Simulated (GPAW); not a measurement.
# Eigenchannels: carbon nanotube (4, 4); a C-C pair replaced by B-B

The transmission of a carbon nanotube (4, 4); a C-C pair replaced by B-B is taken apart here into eigenchannels, independent ways through the junction (PBE in GPAW). They are numbered by size at each energy, so that one number can stand for different waves at different energies. At some energies further channels pass something, which are left out here. The atoms stand where they were built, without relaxation. Both spins are treated alike.

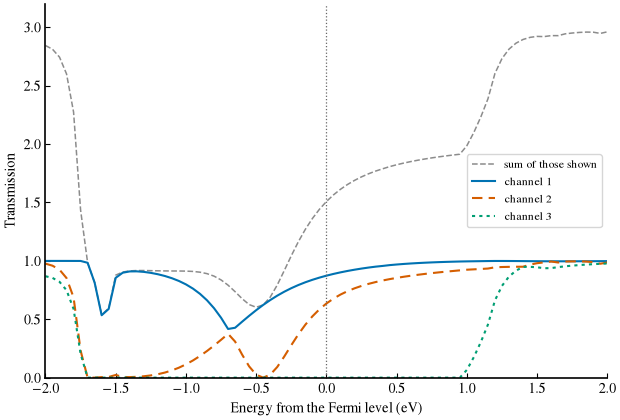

At the Fermi level channel 1, channel 2 and channel 3 pass 0.87, 0.63 and 0.00 of an electron wave for each spin.

Values given without a source come from calculations.

Measured cost: 25 min on 1 thread of Intel Xeon Platinum 8559C (Emerald Rapids), shared host (GPAW, transmission, PBE, LCAO, BC95, 192 atoms, k-mesh 1×1×3, basis szp(dzp), transverse mesh 1×1).
